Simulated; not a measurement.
# Layer-resolved density of states of B/Ag(111)

The density of states of B/Ag(111), projected onto the atoms of each layer (RPBE, 6 × 6 k-points in the plane). Symbols along the top name the layers, the dashed line is the Fermi level. The brightest or darkest 1 % of values share one colour.

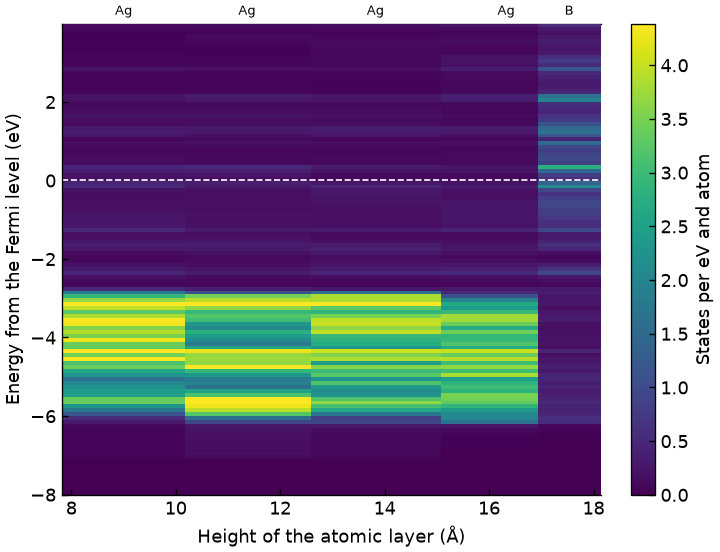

Within 1 eV of the Fermi level the B layer at 17.5 Å (one atom a cell, where full layers have four) has the most states, 1.08 per eV and atom, and the Ag layers at 13.8 and 16.3 Å the fewest, 0.18. There is one B atom to 29.0 Å² of surface. B sits on the upper face alone, in fcc hollows; whether it would rather sit elsewhere isn't told here. The lower face is bare.

Values given without a source come from calculations.

Run time: 2.9 min on 4 threads of Arm Neoverse V1, shared host (relaxation of atoms and DOS, RPBE, Ag16B, 17 atoms, k-mesh 6×6×1, cutoff 420 eV).
